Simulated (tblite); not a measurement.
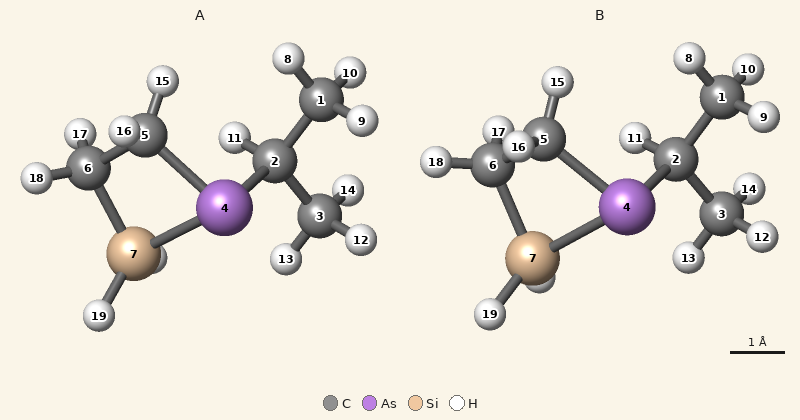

Two geometries of C₅H₁₃AsSi, drawn at one scale. One is the start of a relaxation, the other its converged end. A ball-and-stick model, seen at a tilt.

All numbers below come from GFN2-xTB geometry optimisation, gas phase in tblite 0.8.0. 

Q: Which of the two is the end point?

A: Structure B is the relaxed one. The energy falls by 5.85 kcal/mol in 96 geometry steps. An H atom moves most after the best rigid fit: 0.44 Å. Largest moves by element: H 0.44 Å, C 0.13 Å, Si 0.11 Å, As 0.05 Å. Near-neighbour distances that change, for instance: As–Si 2.296 → 2.357 Å, C–Si 1.854 → 1.912 Å, C–H 1.120 → 1.091 Å, As–C 1.992 → 2.016 Å. Bond angles that change, for instance: H–Si–H 118.1° → 108.7°, As–Si–H 114.1° → 122.7°, Si–C–H 111.1° → 117.5°. The run took 1.3 s on 1 thread of Arm Neoverse N1, on a shared host.
